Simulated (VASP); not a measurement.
# PbO (Litharge): the band gap up a ladder of functionals, part 4 of 9

Wanted: bands and gap of PbO (Litharge) from one functional after another. LASPH is on for some levels and off for others; the table marks which. The start is a cell from a database of measured crystal structures.

VASP 6.6.1, plane waves and PAW; the level of theory is named at each step.

Still holding for the runs below: Spin-orbit coupling is off here; with elements this heavy it splits and shifts levels by tenths of an eV or more.

So far, least gap on mesh and path (eV): step 2 (bands, level LDA, k 4×4×3) 1.09; step 4 (bands, level PBE, k 4×4×3) 1.15; step 5 (bands, level r2SCAN, k 4×4×3) 1.46; step 7 (bands, level AM05, k 4×4×3) 1.16; step 8 (bands, level SCAN, k 4×4×3) 1.25.

The database entry behind the starting cell differs from later determinations by our own check (an axis about 0.4 % long against later determinations), so it need not match the best structure at ambient conditions.

### 9. Starting orbitals for the hybrid with PBE, k 4×4×3

This step: PBE; plane waves and PAW (Pb_d, O) (VASP 6.6.1).

A hybrid converges badly from random orbitals, so a cheap semilocal run writes a WAVECAR on the same mesh first.

Contents of INCAR:

```
SYSTEM = PbO
PREC = Accurate
ENCUT = 520
EDIFF = 1E-05
NELM = 100
ISMEAR = 0
SIGMA = 0.02
LREAL = .FALSE.
ALGO = Normal
GGA = PE
NBANDS = 26
LORBIT = 11
LWAVE = .TRUE.
LCHARG = .FALSE.
KPAR = 4
NCORE = 2
```

Contents of POSCAR:

```
PbO
1.0
    3.9900000000      0.0000000000      0.0000000000
    0.0000000000      3.9900000000      0.0000000000
    0.0000000000      0.0000000000      5.0100000000
Pb O
2 2
Direct
    0.0000000000      0.5000000000      0.2400000000
    0.5000000000      0.0000000000      0.7600000000
    0.0000000000      0.0000000000      0.0000000000
    0.5000000000      0.5000000000      0.0000000000
```

Contents of KPOINTS:

```
Automatic mesh
0
Gamma
4 4 3
0 0 0
```

PAW data sets: Pb_d and O (PBE family, release 64).

On the command line:

```sh
$ mpirun -np 8 vasp_std
```

Numbers of over 12 decimals in the logs are rounded to 6 here.

Output:

```text
[... set-up lines as in an earlier step ...]
 entering main loop
       N       E                     dE             d eps       ncg     rms          rms(c)
DAV:   1     0.455757333360E+03    0.45576E+03   -0.20004E+04   624   0.183E+03
DAV:   2     0.383371821360E+02   -0.41742E+03   -0.40537E+03   630   0.465E+02
DAV:   3    -0.234269073099E+02   -0.61764E+02   -0.60714E+02   836   0.190E+02
DAV:   4    -0.260345266115E+02   -0.26076E+01   -0.25993E+01   724   0.403E+01
DAV:   5    -0.261027288626E+02   -0.68202E-01   -0.68136E-01   806   0.705E+00    0.124E+01
DAV:   6    -0.216340372496E+02    0.44687E+01   -0.26451E+01   944   0.424E+01    0.547E+00
DAV:   7    -0.214584036029E+02    0.17563E+00   -0.29830E+00   768   0.131E+01    0.252E+00
DAV:   8    -0.214480578804E+02    0.10346E-01   -0.63235E-01   754   0.543E+00    0.999E-01
DAV:   9    -0.214307621499E+02    0.17296E-01   -0.90705E-02  1026   0.257E+00    0.276E-01
DAV:  10    -0.214324533405E+02   -0.16912E-02   -0.14712E-02   768   0.911E-01    0.119E-01
DAV:  11    -0.214321002434E+02    0.35310E-03   -0.35241E-03  1006   0.515E-01    0.676E-02
DAV:  12    -0.214320688170E+02    0.31426E-04   -0.39356E-04   874   0.181E-01    0.392E-02
DAV:  13    -0.214320586994E+02    0.10118E-04   -0.15847E-04   758   0.101E-01    0.123E-02
DAV:  14    -0.214320551204E+02    0.35790E-05   -0.22668E-05   424   0.692E-02
   1 F= -.21432055E+02 E0= -.21432055E+02  d E =-.191794E-16
 writing wavefunctions
```

The job ended after 6.2 s (8 MPI ranks of AMD EPYC 7R43, shared host; peak memory 1.1 GiB).

OUTCAR, selected parts (step 9):

```text
   k-points           NKPTS =     12   k-points in BZ     NKDIM =     12   number of bands    NBANDS=     26

   NELECT =      40.0000    total number of electrons

 E-fermi :   5.1862

 k-point     1 :       0.0000    0.0000    0.0000
  band No.  band energies     occupation
    ...
     16       0.9223      2.00000
     17       3.4328      2.00000
     18       3.5187      2.00000
     19       3.5187      2.00000
     20       5.0764      2.00000
     21       7.4934      0.00000
     22      10.6248      0.00000
     23      10.6248      0.00000
     24      10.6801      0.00000
     25      11.7043      0.00000
    ...

  Total        1.7447232      1.7447232      1.1485796      0.0000000     -0.0000000      0.0000000
  in kB       35.0472212     35.0472212     23.0721553      0.0000000     -0.0000000      0.0000000
  external PRESSURE =      31.0555326 kB  Pullay stress =       0.0000000 kB

 POSITION                                       TOTAL-FORCE (eV/Angst)
 -----------------------------------------------------------------------------------
      0.00000      1.99500      1.20240        -0.000000     -0.000000      0.028600
      1.99500      0.00000      3.80760         0.000000     -0.000000     -0.028600
      0.00000      0.00000      0.00000        -0.000000     -0.000000      0.000000
      1.99500      1.99500      0.00000        -0.000000      0.000000      0.000000
 -----------------------------------------------------------------------------------
    total drift:                                0.000000      0.000000      0.000000

  FREE ENERGIE OF THE ION-ELECTRON SYSTEM (eV)
  ---------------------------------------------------
  free  energy   TOTEN  =       -21.4320551204 eV

  energy  without entropy=      -21.4320551204  energy(sigma->0) =      -21.43205512

[... 8 parts as in an earlier step ...]

[... 8 further parts left out ...]
```

The gap is read on the k-mesh alone, so it is an upper bound where the band edges lie off the mesh.

A gap read on the k-mesh alone can miss the band edges.

Numbers from this step:

```yaml
scf_cycles: 14
bands: 26
free_energy_toten: -21.43 eV
fermi_energy: 5.186 eV
pressure: 3.106 GPa
valence_top_at_k: 0, 0, 0
gap_on_the_k_mesh: 1.157 eV
least_direct_gap_on_the_k_mesh: 2.107 eV
```

### 10. Bands with HSE06, k 4×4×3

This step: HSE06; plane waves and PAW (Pb_d, O) (VASP 6.6.1).

HSE06 mixes in a quarter of exact exchange at short range, at far higher cost; in semiconductors this cures much of the gap error, while metals seldom gain.

Contents of INCAR:

```
SYSTEM = PbO
PREC = Accurate
ENCUT = 520
EDIFF = 1E-06
NELM = 100
ISMEAR = 0
SIGMA = 0.02
LREAL = .FALSE.
ALGO = Normal
LHFCALC = .TRUE.
AEXX = 0.25
GGA = PE
HFSCREEN = 0.2
LASPH = .TRUE.
NBANDS = 26
PRECFOCK = Fast
LORBIT = 11
LWAVE = .FALSE.
LCHARG = .FALSE.
KPAR = 4
```

POSCAR is that of step 9.

KPOINTS is that of step 9.

Contents of KPOINTS_OPT:

```
Line mode
6
Line-mode
Reciprocal
  0.00000000   0.00000000   0.00000000 GAMMA
  0.00000000   0.50000000   0.00000000 X

  0.00000000   0.50000000   0.00000000 X
  0.50000000   0.50000000   0.00000000 M

  0.50000000   0.50000000   0.00000000 M
  0.00000000   0.00000000   0.00000000 GAMMA

  0.00000000   0.00000000   0.00000000 GAMMA
  0.00000000   0.00000000   0.50000000 Z

  0.00000000   0.00000000   0.50000000 Z
  0.00000000   0.50000000   0.50000000 R

  0.00000000   0.50000000   0.50000000 R
  0.50000000   0.50000000   0.50000000 A

  0.50000000   0.50000000   0.50000000 A
  0.00000000   0.00000000   0.50000000 Z

  0.00000000   0.50000000   0.00000000 X
  0.00000000   0.50000000   0.50000000 R

  0.50000000   0.50000000   0.00000000 M
  0.50000000   0.50000000   0.50000000 A
```

The run starts from files that an earlier step left in the folder.

On the command line:

```sh
$ mpirun -np 8 vasp_std
```

Output:

```text
[banner, memory and clock lines left out]
running    8 mpi-ranks, on    1 nodes
[...]
|                                                                             |
|           W    W    AA    RRRRR   N    N  II  N    N   GGGG   !!!           |
|           W    W   A  A   R    R  NN   N  II  NN   N  G    G  !!!           |
|           W    W  A    A  R    R  N N  N  II  N N  N  G       !!!           |
|           W WW W  AAAAAA  RRRRR   N  N N  II  N  N N  G  GGG   !            |
|           WW  WW  A    A  R   R   N   NN  II  N   NN  G    G                |
|           W    W  A    A  R    R  N    N  II  N    N   GGGG   !!!           |
|                                                                             |
|     For optimal performance we recommend to set                             |
|       NCORE = 2 up to number-of-cores-per-socket                            |
|     NCORE specifies how many cores store one orbital (NPAR=cpu/NCORE).      |
|     This setting can greatly improve the performance of VASP for DFT.       |
[...]
1 F= -.26518765E+02 E0= -.26518765E+02  d E =-.286750E-24
 Start KPOINTS_OPT (optional k-point list driver)
k-point batch [1-12\54]
       N       E                     dE             ncg
DAV:   1     0.271442880277E+04   -0.71474E+04      624
DAV:   2    -0.285780185998E+04   -0.55722E+04      632
DAV:   3    -0.363746722430E+04   -0.77967E+03      790
DAV:   4    -0.370094612951E+04   -0.63479E+02      722
DAV:   5    -0.370298171009E+04   -0.20356E+01      888
DAV:   6    -0.370305341088E+04   -0.71701E-01      848
DAV:   7    -0.370305597171E+04   -0.25608E-02      896
DAV:   8    -0.370305606850E+04   -0.96792E-04      856
DAV:   9    -0.370305606939E+04   -0.88530E-06      600
[...]
k-point batch [49-54\54]
       N       E                     dE             ncg
DAV:   1     0.825562513521E+04   -0.72285E+04      312
DAV:   2     0.550976396826E+04   -0.27459E+04      324
DAV:   3     0.514792324232E+04   -0.36184E+03      370
DAV:   4     0.511355804425E+04   -0.34365E+02      358
DAV:   5     0.511194056704E+04   -0.16175E+01      402
DAV:   6     0.511188222076E+04   -0.58346E-01      396
DAV:   7     0.511188052447E+04   -0.16963E-02      412
DAV:   8     0.511188044441E+04   -0.80058E-04      414
DAV:   9     0.511188044372E+04   -0.68898E-06      276
```

Elapsed: 12 min, on 8 MPI ranks; peak memory 2.2 GiB.

Parts of OUTCAR (step 10):

```text
 POSITION                                       TOTAL-FORCE (eV/Angst)
 -----------------------------------------------------------------------------------
      0.00000      1.99500      1.20240        -0.000000     -0.000000     -0.590393
      1.99500      0.00000      3.80760         0.000000     -0.000000      0.590393
      0.00000      0.00000      0.00000        -0.000000     -0.000000      0.000000
      1.99500      1.99500      0.00000        -0.000000      0.000000      0.000000
 -----------------------------------------------------------------------------------
    total drift:                                0.000004      0.000002      0.000000

  FREE ENERGIE OF THE ION-ELECTRON SYSTEM (eV)
  ---------------------------------------------------
  free  energy   TOTEN  =       -26.5187651789 eV

  energy  without entropy=      -26.5187651789  energy(sigma->0) =      -26.51876518

[... 1 part as in an earlier step ...]

[... 2 further parts left out ...]
[key lines of the parts left out:]
E-fermi :   4.6956
```

The k-mesh is coarse for exact exchange; levels may shift by about 0.1 eV on a finer one.

Electronic bands along the path, in eV, zero at the valence-band top; v1 is the highest filled band, c1 the lowest empty one:

| point | v4 | v3 | v2 | v1 | c1 | c2 | c3 | c4 |
| --- | --- | --- | --- | --- | --- | --- | --- | --- |
| Γ | -2.16 | -2.07 | -2.07 | 0.00 | 3.29 | 6.52 | 6.52 | 6.58 |
| X | -3.51 | -3.51 | -1.91 | -1.91 | 4.25 | 4.25 | 7.72 | 7.72 |
| M | -1.84 | -1.84 | -1.40 | -1.40 | 1.83 | 1.83 | 6.16 | 6.16 |
| Γ | -2.16 | -2.07 | -2.07 | 0.00 | 3.29 | 6.52 | 6.52 | 6.58 |
| Z | -2.21 | -2.09 | -2.09 | -1.23 | 2.89 | 4.81 | 4.81 | 5.06 |
| R | -3.48 | -3.48 | -1.21 | -1.21 | 3.90 | 3.90 | 7.29 | 7.29 |
| A | -2.48 | -2.48 | -1.41 | -1.41 | 4.19 | 4.19 | 5.77 | 5.77 |
| Z | -2.21 | -2.09 | -2.09 | -1.23 | 2.89 | 4.81 | 4.81 | 5.06 |
| jump to X | -3.51 | -3.51 | -1.91 | -1.91 | 4.25 | 4.25 | 7.72 | 7.72 |
| R | -3.48 | -3.48 | -1.21 | -1.21 | 3.90 | 3.90 | 7.29 | 7.29 |
| jump to M | -1.84 | -1.84 | -1.40 | -1.40 | 1.83 | 1.83 | 6.16 | 6.16 |
| A | -2.48 | -2.48 | -1.41 | -1.41 | 4.19 | 4.19 | 5.77 | 5.77 |

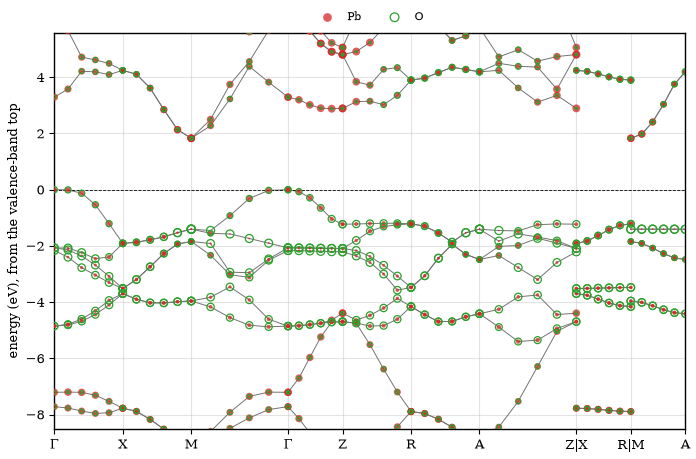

Electronic bands along the path; dots are coloured as in the legend, and their area grows with the weight.

The gap is 1.83 eV, indirect, from Γ to M. Against LDA that is +0.74 eV; this run took 20 times the core time, on fewer points of the path.

### 11. Bands with B3LYP, k 4×4×3

This step: B3LYP; plane waves and PAW (Pb_d, O) (VASP 6.6.1).

B3LYP, with a fifth of exact exchange, was fitted to molecules.

INCAR: that of step 10 with these lines changed.

```diff
@@ -10,5 +10,7 @@
 LHFCALC = .TRUE.
-AEXX = 0.25
-GGA = PE
-HFSCREEN = 0.2
+AEXX = 0.2
+GGA = B3
+AGGAX = 0.72
+AGGAC = 0.81
+ALDAC = 0.19
 LASPH = .TRUE.
@@ -16,2 +18,3 @@
 PRECFOCK = Fast
+HFRCUT = -1
 LORBIT = 11
```

POSCAR is that of step 10.

KPOINTS is that of step 10.

KPOINTS_OPT is that of step 10.

On the command line:

```sh
$ mpirun -np 8 vasp_std
```

Output:

```text
[banner, memory and clock lines left out]
running    8 mpi-ranks, on    1 nodes
[...]
[... a notice as in an earlier step ...]

 [... a notice as in an earlier step ...]

 LDA part: xc-table for (Slater(with rela. corr.)+VWN3), standard interpolation
 found WAVECAR, reading the header
 POSCAR, INCAR and KPOINTS ok, starting setup
[...]
HFRCUT set to (new)   9.704624
 reading WAVECAR
 the WAVECAR file was read successfully
 initial charge from wavefunction
 entering main loop
       N       E                     dE             d eps       ncg     rms          rms(c)
DAV:   1    -0.259411650126E+02   -0.25941E+02   -0.71477E-01   720   0.813E+00    0.129E+00
DAV:   2    -0.258925144641E+02    0.48651E-01   -0.18221E-01   826   0.483E+00    0.360E-01
DAV:   3    -0.259012555257E+02   -0.87411E-02   -0.79097E-02   882   0.198E+00    0.439E-01
DAV:   4    -0.258992997036E+02    0.19558E-02   -0.69640E-03   898   0.852E-01    0.179E-01
[...]
1 F= -.25899449E+02 E0= -.25899449E+02  d E =-.759349E-25
 Start KPOINTS_OPT (optional k-point list driver)
k-point batch [1-12\54]
       N       E                     dE             ncg
DAV:   1     0.282514699545E+04   -0.70367E+04      624
DAV:   2    -0.275179828625E+04   -0.55769E+04      630
DAV:   3    -0.352925993902E+04   -0.77746E+03      786
DAV:   4    -0.358768471293E+04   -0.58425E+02      740
DAV:   5    -0.358947216562E+04   -0.17875E+01      896
DAV:   6    -0.358952870416E+04   -0.56539E-01      832
DAV:   7    -0.358953113708E+04   -0.24329E-02      928
DAV:   8    -0.358953122171E+04   -0.84628E-04      800
DAV:   9    -0.358953122241E+04   -0.70870E-06      608
[...]
k-point batch [49-54\54]
       N       E                     dE             ncg
DAV:   1     0.830971182918E+04   -0.71745E+04      312
DAV:   2     0.556326815069E+04   -0.27464E+04      324
DAV:   3     0.520063083043E+04   -0.36264E+03      370
DAV:   4     0.516926218056E+04   -0.31369E+02      376
DAV:   5     0.516802422930E+04   -0.12380E+01      426
DAV:   6     0.516798377139E+04   -0.40458E-01      404
DAV:   7     0.516798257477E+04   -0.11966E-02      420
DAV:   8     0.516798254950E+04   -0.25273E-04      382
DAV:   9     0.516798254916E+04   -0.33234E-06      264
```

It took 11 min on 8 MPI ranks; peak memory 1.3 GiB; 1.5 h of CPU time.

OUTCAR, selected parts (step 11):

```text
 POSITION                                       TOTAL-FORCE (eV/Angst)
 -----------------------------------------------------------------------------------
      0.00000      1.99500      1.20240         0.000000     -0.000000     -0.248086
      1.99500      0.00000      3.80760         0.000000      0.000000      0.248086
      0.00000      0.00000      0.00000        -0.000000      0.000000      0.000000
      1.99500      1.99500      0.00000         0.000000     -0.000000      0.000000
 -----------------------------------------------------------------------------------
    total drift:                               -0.000002     -0.000003      0.000000

  FREE ENERGIE OF THE ION-ELECTRON SYSTEM (eV)
  ---------------------------------------------------
  free  energy   TOTEN  =       -25.8994489384 eV

  energy  without entropy=      -25.8994489384  energy(sigma->0) =      -25.89944894

[... 2 parts as in an earlier step ...]

[... 1 further part left out ...]
[key lines of the parts left out:]
E-fermi :   4.6917
```

The k-mesh is coarse for unscreened exact exchange, which converges slowly with it.

Electronic bands along the path, in eV, zero at the valence-band top; v1 is the highest filled band, c1 the lowest empty one:

| point | v4 | v3 | v2 | v1 | c1 | c2 | c3 | c4 |
| --- | --- | --- | --- | --- | --- | --- | --- | --- |
| Γ | -2.06 | -1.98 | -1.98 | 0.00 | 3.73 | 6.87 | 6.87 | 6.97 |
| X | -3.38 | -3.38 | -1.87 | -1.87 | 4.68 | 4.68 | 8.03 | 8.03 |
| M | -1.85 | -1.85 | -1.33 | -1.33 | 2.31 | 2.31 | 6.66 | 6.66 |
| Γ | -2.06 | -1.98 | -1.98 | 0.00 | 3.73 | 6.87 | 6.87 | 6.97 |
| Z | -2.10 | -2.01 | -2.01 | -1.19 | 3.35 | 5.18 | 5.18 | 5.53 |
| R | -3.35 | -3.35 | -1.19 | -1.19 | 4.35 | 4.35 | 7.62 | 7.62 |
| A | -2.47 | -2.47 | -1.33 | -1.33 | 4.67 | 4.67 | 6.18 | 6.18 |
| Z | -2.10 | -2.01 | -2.01 | -1.19 | 3.35 | 5.18 | 5.18 | 5.53 |
| jump to X | -3.38 | -3.38 | -1.87 | -1.87 | 4.68 | 4.68 | 8.03 | 8.03 |
| R | -3.35 | -3.35 | -1.19 | -1.19 | 4.35 | 4.35 | 7.62 | 7.62 |
| jump to M | -1.85 | -1.85 | -1.33 | -1.33 | 2.31 | 2.31 | 6.66 | 6.66 |
| A | -2.47 | -2.47 | -1.33 | -1.33 | 4.67 | 4.67 | 6.18 | 6.18 |

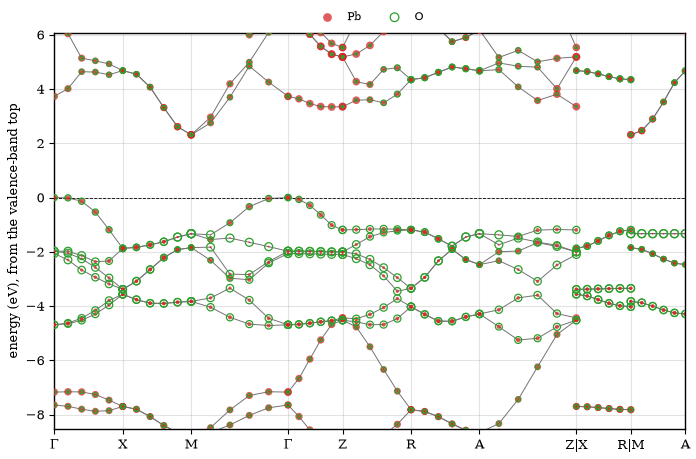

Electronic bands along the path; dots are coloured as in the legend, and their area grows with the weight.

The gap is 2.31 eV, indirect, from Γ to M. Against LDA that is +1.22 eV; this run took 19 times the core time, on fewer points of the path.

(Part 4 of 9 ends here.)

[Lines on the potential files, build, host, timing and source positions are cut from VASP's logs without a mark.]

[Logs are printed without paths, hosts, clocks, repeated set-up lines and the standing remarks that a program may print on its own settings, such as how far it seeks lower states.]

[Hosts, paths, dates, database ids (printed as entryN), source tags and the programs' standing remarks are cut or masked in the printed files.]

[A measured line is paired with the nearest computed mode of its activity, which favours agreement.]

[In band tables of VASP the shares of atoms and orbitals are scaled to a sum of 1 inside the atoms' spheres.]
